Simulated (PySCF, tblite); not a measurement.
# C₅H₇FGeO₂: geometry, infrared bands and NMR shifts

Wanted: the infrared bands and NMR shifts of C₅H₇FGeO₂ (`O=C(O)C1=C[C@H]1[GeH2][CH2]F`), by calculation.

Computed with tblite 0.8.0 and PySCF 2.14.0, with density-fitted response routines of our own, on a single molecule in the gas phase. Atoms count from 0, in the outputs and in this text.

**1. Starting geometry**

16 atoms, charge 0, multiplicity 1; geometry from: force field or distance geometry start.

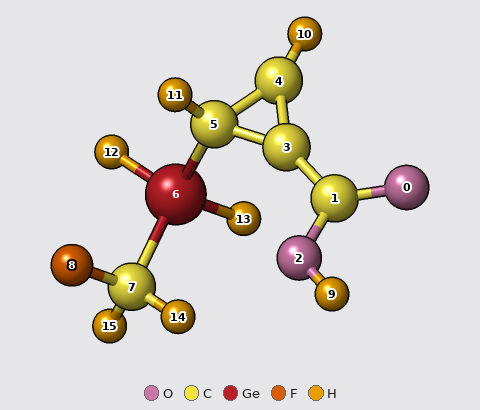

The starting geometry (oxygen pink, carbon yellow, germanium red, fluorine orange, hydrogen amber), atoms numbered; sticks join atoms by distance.

**2. Geometry optimisation with GFN2-xTB**

The job: settings as JSON, then the geometry in Å.

```
{"job": {"kind": "relax", "xc": "GFN2-xTB", "basis": "xTB"}, "charge": 0, "multiplicity": 1}
O     -3.030000    -1.083100    -1.004000
C     -2.173600    -0.270900    -0.587900
O     -2.144300     1.037300    -1.021700
C     -1.171700    -0.717900     0.376800
C     -0.593300    -1.765500     1.218100
C     -0.067600    -0.473800     1.191300
Ge     1.593300    -0.339200     0.177900
C      1.705900     1.421700    -0.634100
F      1.671700     2.383000     0.346500
H     -2.842100     1.368600    -1.691200
H     -0.583100    -2.785000     1.568800
H     -0.267200     0.136200     2.098300
H      2.792300    -0.544400     1.144800
H      1.622600    -1.425700    -0.930300
H      0.835800     1.565300    -1.322300
H      2.643900     1.502300    -1.197700
```

Launch:

```
> OMP_NUM_THREADS=1 python probes_run.py task.json out
```

This one command runs all jobs of the session in turn.

The program printed:

```text
step      E/eV     max force
  0    -786.22636    6.791
  1    -787.23810    2.759
  2    -787.36259    3.900
  3    -787.54624    1.301
  4    -787.66306    1.733
  5    -787.76160    1.480
  6    -787.81639    0.546
  7    -787.84128    0.570
  8    -787.85727    0.565
  9    -787.87440    0.458
 10    -787.88753    0.383
 11    -787.89562    0.273
 12    -787.90054    0.208
 13    -787.90558    0.246
 14    -787.91076    0.289
 15    -787.91502    0.193
 16    -787.91792    0.144
 17    -787.92017    0.123
 18    -787.92258    0.204
 19    -787.92507    0.203
 20    -787.92733    0.131
 21    -787.92953    0.140
 22    -787.93192    0.158
 23    -787.93433    0.209
 24    -787.93627    0.166
 25    -787.93746    0.078
 26    -787.93817    0.079
 27    -787.93879    0.076
 28    -787.93942    0.086
 29    -787.93993    0.062
 30    -787.94033    0.047
 31    -787.94066    0.044
 32    -787.94099    0.046
 33    -787.94133    0.052
 34    -787.94166    0.053
 35    -787.94197    0.061
 36    -787.94227    0.058
 37    -787.94262    0.049
 38    -787.94303    0.054
 39    -787.94345    0.056
 40    -787.94381    0.050
 41    -787.94411    0.040
 42    -787.94442    0.050
 43    -787.94482    0.063
 44    -787.94527    0.063
 45    -787.94566    0.042
 46    -787.94591    0.039
 47    -787.94612    0.043
 48    -787.94644    0.052
 49    -787.94688    0.069
 50    -787.94737    0.060
 51    -787.94776    0.050
 52    -787.94808    0.055
 53    -787.94844    0.070
 54    -787.94891    0.085
 55    -787.94927    0.151
 56    -787.94989    0.043
 57    -787.95043    0.050
 58    -787.95085    0.053
 59    -787.95138    0.058
 60    -787.95185    0.069
 61    -787.95228    0.068
 62    -787.95265    0.058
 63    -787.95302    0.077
 64    -787.95339    0.057
 65    -787.95368    0.050
 66    -787.95387    0.041
 67    -787.95413    0.040
 68    -787.95448    0.051
 69    -787.95494    0.055
 70    -787.95541    0.049
 71    -787.95568    0.081
 72    -787.95587    0.068
 73    -787.95606    0.031
 74    -787.95621    0.021
 75    -787.95632    0.028
 76    -787.95642    0.031
 77    -787.95650    0.023
 78    -787.95657    0.023
 79    -787.95666    0.026
 80    -787.95678    0.038
 81    -787.95689    0.047
 82    -787.95699    0.038
 83    -787.95706    0.019
 84    -787.95712    0.023
 85    -787.95718    0.024
 86    -787.95724    0.032
 87    -787.95734    0.037
 88    -787.95749    0.034
 89    -787.95771    0.031
 90    -787.95794    0.038
 91    -787.95814    0.034
 92    -787.95831    0.055
 93    -787.95848    0.054
 94    -787.95865    0.050
 95    -787.95875    0.030
 96    -787.95881    0.027
 97    -787.95885    0.015
 98    -787.95889    0.013
 99    -787.95894    0.012
100    -787.95897    0.011
101    -787.95899    0.010
102    -787.95901    0.012
103    -787.95904    0.013
104    -787.95908    0.017
105    -787.95915    0.023
106    -787.95923    0.026
107    -787.95931    0.018
108    -787.95934    0.031
109    -787.95937    0.019
110    -787.95939    0.021
111    -787.95951    0.029
112    -787.95961    0.035
113    -787.95971    0.020
114    -787.95974    0.060
115    -787.95978    0.019
116    -787.95981    0.015
117    -787.95990    0.013
118    -787.96000    0.022
119    -787.96016    0.025
120    -787.96032    0.024
121    -787.96045    0.026
122    -787.96052    0.021
123    -787.96056    0.017
124    -787.96060    0.012
125    -787.96062    0.011
126    -787.96064    0.013
127    -787.96066    0.013
128    -787.96067    0.011
129    -787.96070    0.009
```

Relaxation path: (not every step is listed)

| step | energy from step 0 (eV) | largest force (eV/Å) |
| --- | --- | --- |
| 0 | 0.0000 | 6.7914 |
| 1 | -1.0117 | 2.7591 |
| 2 | -1.1362 | 3.9005 |
| 3 | -1.3199 | 1.3010 |
| 4 | -1.4367 | 1.7330 |
| 5 | -1.5352 | 1.4796 |
| 6 | -1.5900 | 0.5464 |
| 7 | -1.6149 | 0.5700 |
| 8 | -1.6309 | 0.5647 |
| 19 | -1.6987 | 0.2025 |
| 30 | -1.7140 | 0.0472 |
| 41 | -1.7178 | 0.0402 |
| 52 | -1.7217 | 0.0550 |
| 63 | -1.7267 | 0.0767 |
| 74 | -1.7299 | 0.0213 |
| 85 | -1.7308 | 0.0240 |
| 96 | -1.7324 | 0.0275 |
| 107 | -1.7329 | 0.0176 |
| 118 | -1.7336 | 0.0221 |
| 124 | -1.7342 | 0.0121 |
| 125 | -1.7343 | 0.0106 |
| 126 | -1.7343 | 0.0129 |
| 127 | -1.7343 | 0.0134 |
| 128 | -1.7343 | 0.0115 |
| 129 | -1.7343 | 0.0089 |

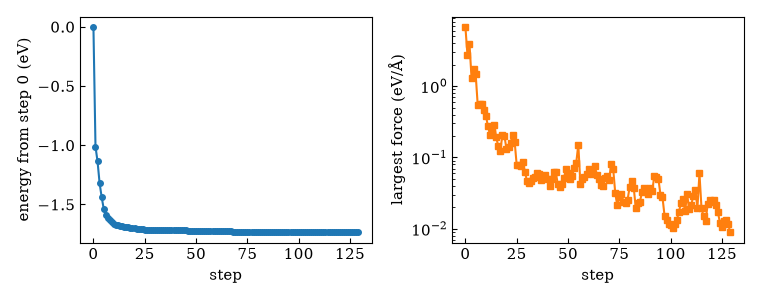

Energy and force, step by step.

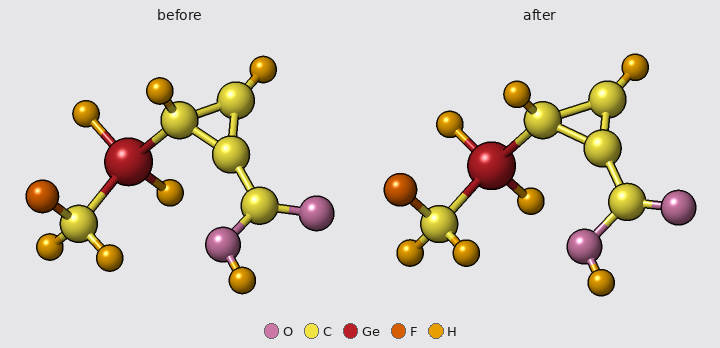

Before and after, at one scale.

Close pairs (by a distance rule), those that changed most:

| bond | before (Å) | after (Å) | change (Å) |
| --- | --- | --- | --- |
| C3–C4 | 1.463 | 1.303 | -0.159 |
| C3–C5 | 1.394 | 1.514 | +0.120 |
| C4–C5 | 1.395 | 1.501 | +0.106 |
| O2–H9 | 1.022 | 0.969 | -0.053 |
| Ge6–H12 | 1.554 | 1.504 | -0.050 |
| Ge6–C7 | 1.942 | 1.991 | +0.048 |
| O0–C1 | 1.251 | 1.204 | -0.048 |
| Ge6–H13 | 1.552 | 1.504 | -0.048 |

The final coordinates are the input of the step that follows.

**3. Harmonic vibrations with GFN2-xTB**

The job: settings as JSON, then the geometry in Å.

```
{"job": {"kind": "ir", "xc": "GFN2-xTB", "basis": "xTB"}, "charge": 0, "multiplicity": 1}
O     -3.360837    -0.758836    -0.727456
C     -2.243684    -0.362547    -0.519183
O     -1.660248     0.614862    -1.238835
C     -1.335119    -0.852191     0.489648
C     -0.842412    -1.782668     1.257890
C     -0.029523    -0.522778     1.181539
Ge     1.598449    -0.321391     0.101560
C      1.656983     1.547111    -0.582139
F      1.772050     2.389343     0.505782
H     -2.268399     0.935460    -1.922390
H     -0.888220    -2.768547     1.653007
H     -0.095948     0.160239     2.027275
H      2.851432    -0.564604     0.897285
H      1.589375    -1.278157    -1.059366
H      0.736891     1.823480    -1.100317
H      2.511610     1.750169    -1.230942
```

The program printed:

```text
mode    cm-1     km/mol
  1      21.0      0.51
  2      32.2      4.82
  3      50.6      3.11
  4      62.3      1.55
  5     109.4      1.98
  6     185.1      0.32
  7     202.7      6.18
  8     228.5      3.15
  9     291.8     17.01
 10     389.9     49.41
 11     467.4     19.60
 12     513.6      8.05
 13     552.3     12.95
 14     584.7     21.42
 15     607.2    113.03
 16     625.6    133.10
 17     653.4     33.03
 18     699.7     48.44
 19     710.5     67.37
 20     721.1     54.19
 21     764.9    157.58
 22     812.9    185.51
 23     912.5      3.75
 24     964.3      9.05
 25    1003.5      5.73
 26    1009.0     59.50
 27    1103.2    317.54
 28    1168.1     51.33
 29    1182.4     20.37
 30    1229.2     77.47
 31    1237.4     10.55
 32    1250.1     44.46
 33    1417.6      1.30
 34    1753.8    473.15
 35    1849.5    242.85
 36    1947.1    252.13
 37    2015.3    516.21
 38    2939.6     33.52
 39    2948.4     34.16
 40    2959.4     20.04
 41    3220.8      0.73
 42    3459.8     48.88
```

Hardware: 1 thread of Arm Neoverse N1, shared host.

The strongest bands and the atoms that carry them (share of the mass-weighted mode):

```
cm⁻¹  km/mol                                  atoms
 626   133.1                     H12 40 %, H13 11 %
 765   157.6  H15 24 %, H14 24 %, H12 23 %, C7 21 %
 813   185.5                     H13 49 %, H12 47 %
1103   317.5              O2 35 %, H9 26 %, C1 26 %
1754   473.1                       C1 57 %, O0 35 %
1850   242.8                       C3 56 %, C4 29 %
1947   252.1                     H13 50 %, H12 48 %
2015   516.2                     H12 50 %, H13 48 %
```

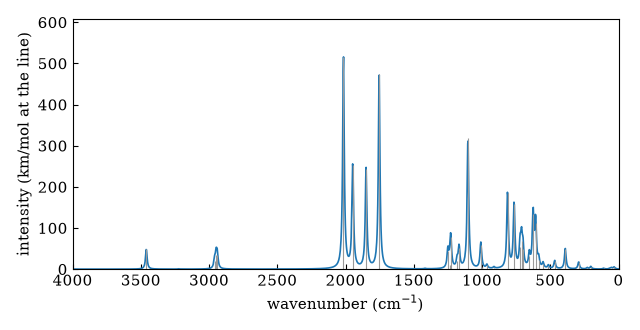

The infrared spectrum from these modes, unscaled. Lines are broadened to a width of 14 cm⁻¹ (Lorentzian).

**4. Shielding tensors: PBE0/pcSseg-1**

Same as in step 3 but for these lines:

```diff
@@ -1,2 +1,2 @@
-{"job": {"kind": "ir", "xc": "GFN2-xTB", "basis": "xTB"}, "charge": 0, "multiplicity": 1}
+{"job": {"kind": "nmr", "xc": "PBE0", "basis": "pcSseg-1"}, "charge": 0, "multiplicity": 1}
 O     -3.360837    -0.758836    -0.727456
```

With the program's defaults for keys left out, this is: GIAO PBE0/pcSseg-1 NMR shielding, non-relativistic, gas phase.

The program printed:

```text
coarse grid: 66280 points
cycle   1  E = -2520.7131518178  dE =  8.647e-01  |g| = 1.291e+00  |ddm| = 3.826e+00
cycle   2  E = -2520.3182553283  dE =  3.949e-01  |g| = 1.928e+00  |ddm| = 2.267e+00
cycle   3  E = -2520.8924777534  dE = -5.742e-01  |g| = 4.599e-01  |ddm| = 1.770e+00
cycle   4  E = -2520.9282712666  dE = -3.579e-02  |g| = 1.204e-01  |ddm| = 3.802e-01
cycle   5  E = -2520.9304830200  dE = -2.212e-03  |g| = 3.595e-02  |ddm| = 9.071e-02
cycle   6  E = -2520.9306887048  dE = -2.057e-04  |g| = 8.662e-03  |ddm| = 3.268e-02
cycle   7  E = -2520.9307002200  dE = -1.152e-05  |g| = 3.506e-03  |ddm| = 1.116e-02
cycle   8  E = -2520.9307029852  dE = -2.765e-06  |g| = 1.010e-03  |ddm| = 4.129e-03
final grid: 140704 points
cycle   9  E = -2520.9307115262  dE =  4.957e-07  |g| = 1.914e-03  |ddm| = 3.519e-03
cycle  10  E = -2520.9307090159  dE =  2.510e-06  |g| = 3.843e-03  |ddm| = 4.967e-03
cycle  11  E = -2520.9307123150  dE = -3.299e-06  |g| = 2.849e-04  |ddm| = 3.389e-03
cycle  12  E = -2520.9307123282  dE = -1.326e-08  |g| = 4.100e-05  |ddm| = 2.319e-04
cycle  13  E = -2520.9307123285  dE = -2.819e-10  |g| = 1.748e-05  |ddm| = 5.186e-05
converged SCF energy = -2520.9307123285

GIAO shielding tensors (ppm)
atom      isotropic    diamagn.    paramagn.     s11        s22        s33       span
  0 O     -138.476     398.778    -537.254   -432.587   -257.312    274.471    707.057
  1 C       22.097     244.334    -222.237    -72.282     63.485     75.088    147.370
  2 O      115.638     394.718    -279.081    -37.838    137.721    247.030    284.867
  3 C       65.815     254.931    -189.116    -71.129    103.412    165.162    236.290
  4 C       45.072     256.263    -211.191    -89.880     50.947    174.148    264.028
  5 C      174.511     244.530     -70.020    129.037    154.500    239.995    110.958
  6 Ge    1478.045    2754.055   -1276.010   1393.128   1462.718   1578.288    185.160
  7 C      104.754     245.452    -140.698     53.999     83.968    176.295    122.297
  8 F      466.303     473.490      -7.187    402.628    488.533    507.748    105.120
  9 H       25.017      30.300      -5.284     20.526     21.846     32.679     12.152
 10 H       23.403      32.990      -9.587     20.299     24.705     25.204      4.905
 11 H       29.847      29.915      -0.068     23.101     26.968     39.470     16.369
 12 H       27.437      28.375      -0.938     20.819     22.551     38.943     18.124
 13 H       28.304      29.090      -0.785     22.537     23.162     39.214     16.677
 14 H       25.933      30.145      -4.212     21.603     26.498     29.699      8.096
 15 H       26.462      27.859      -1.397     21.848     26.855     30.683      8.835
```

Wall time 79 s (1 thread of Arm Neoverse N1, shared host); peak memory 1 GiB.

Shifts follow as δ = σ(reference) − σ, with reference shieldings (ppm) from runs at the same level and on the same kind of geometry: ¹H TMS 31.72, ¹³C TMS 186.9, ¹⁹F CFCl3 170.9, ¹⁷O H2O 336.1, ⁷³Ge GeMe4 1331. The references are single molecules in the gas phase, so shifts against H2O, NH3, PH3, H3PO4 or CFCl3 are not on the usual liquid scales and can be off by tens of ppm.

```csv
atoms,environment,σ (ppm),δ (ppm)
C1,carboxylic acid carbon,22.1,164.8
C4,β carbon of a C=C–C=O unit,45.1,141.9
C3,α carbon of a C=C–C=O unit,65.8,121.1
C7,sp3 CH2 bonded to F and Ge,104.8,82.2
C5,three-membered-ring carbon,174.5,12.4
H10,hydrogen on a β carbon of a C=C–C=O unit,23.40,8.31
H9,hydrogen on an acid hydroxyl oxygen,25.02,6.70
H14,hydrogen on an sp3 CH2 bonded to F and Ge,25.93,5.78
H15,hydrogen on an sp3 CH2 bonded to F and Ge,26.46,5.25
H12,hydrogen on a germanium bonded to 2 C,27.44,4.28
H13,hydrogen on a germanium bonded to 2 C,28.30,3.41
H11,hydrogen on a three-membered-ring carbon,29.85,1.87
O0,carbonyl oxygen,-138.5,474.6
O2,acid hydroxyl oxygen,115.6,220.4
Ge6,"germanium bonded to 2 C, 2 H",1478,-147
F8,fluorine on an sp3 carbon,466.3,-295.4
```

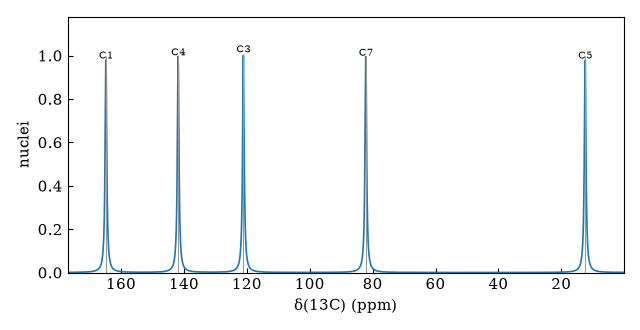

¹³C lines at the computed shifts, without couplings. Lines are broadened to a width of 0.61 ppm (Lorentzian).

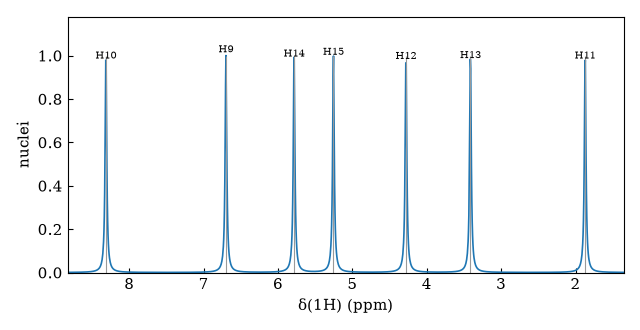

¹H lines at the computed shifts, without couplings. Lines are broadened to a width of 0.03 ppm (Lorentzian).

Charges from the same density, by scheme (e):

```csv
atoms,Mulliken,IAO,Hirshfeld,ESP fit
O0,-0.38,-0.44,-0.27,-0.52
C1,0.41,0.52,0.21,0.68
O2,-0.37,-0.48,-0.16,-0.54
C3,0.03,-0.04,-0.01,-0.07
C4,-0.02,-0.09,0.00,-0.23
C5,-0.40,-0.36,-0.13,-0.10
Ge6,0.46,0.61,0.32,0.26
C7,-0.08,-0.20,-0.06,-0.10
F8,-0.35,-0.33,-0.13,-0.21
```

Hirshfeld charges:

O0 -0.27; C1 0.21; O2 -0.16; C3 -0.01; C4 0.00; C5 -0.13; Ge6 0.32; C7 -0.06; F8 -0.13; H9 0.19; H10 0.09; H11 0.03; H12 -0.07; H13 -0.08; H14 0.03; H15 0.04

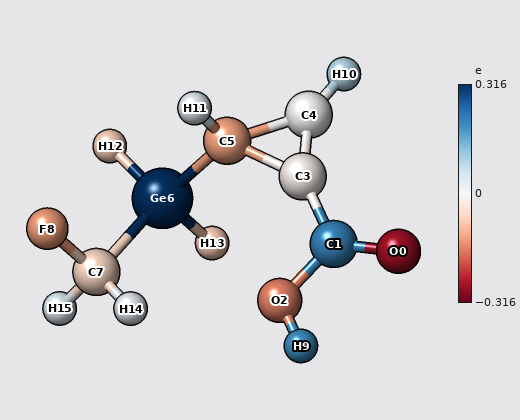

Hirshfeld charges, as colours on the atoms.

Mayer bond orders: O0–C1 1.95, C1–O2 1.15, C1–C3 0.97, C3–C4 1.66, C4–C5 0.89, C5–Ge6 0.88, Ge6–C7 0.93, C7–F8 0.84, C5–C3 0.85.

Ring of atoms C3, C4, C5: NICS(0) -27.6, NICS(1) -4.9, NICS(1)zz -10.5 ppm (means of both faces).

In rings of three or four atoms NICS is ruled by the nearby σ bonds, so it says little on aromaticity.

**5. What came out**

| quantity | value |
| --- | --- |
| strongest single infrared mode (GFN2-xTB) | 2015 cm⁻¹, 516 km/mol |
| zero-point energy (GFN2-xTB) | 64.1 kcal/mol |
| ¹³C shifts against TMS (PBE0/pcSseg-1) | 164.8, 141.9, 121.1, 82.2, 12.4 ppm |
| ¹H shifts against TMS (PBE0/pcSseg-1) | 8.31, 6.70, 5.78, 5.25, 4.28, 3.41, 1.87 ppm |
| ¹⁷O shifts against H2O (PBE0/pcSseg-1) | 474.6, 220.4 ppm |
| ⁷³Ge shifts against GeMe4 (PBE0/pcSseg-1) | -147 ppm |
| ¹⁹F shifts against CFCl3 (PBE0/pcSseg-1) | -295.4 ppm |

In words: Relaxing lowered the energy by 1.734 eV in 129 steps; the close pair that moved most is C3–C4, from 1.463 to 1.303 Å. No mode is imaginary among the 42: a minimum at this level. The strongest single mode, at 2015 cm⁻¹, moves mainly H12 and H13. GFN2-xTB is a fitted tight-binding method: band positions and strengths are rough. Its intensities can rank the bands wrongly. The most deshielded carbon is C1 (carboxylic acid carbon), at 164.8 ppm: it is a carbonyl in resonance with an O or N lone pair, the region of acids, esters and amides. At PBE0/pcSseg-1: The largest span, 707 ppm, is at O0, where the paramagnetic term is -537 ppm. Spin-orbit coupling is left out, which matters for shieldings and couplings at and beside the heavy atoms.
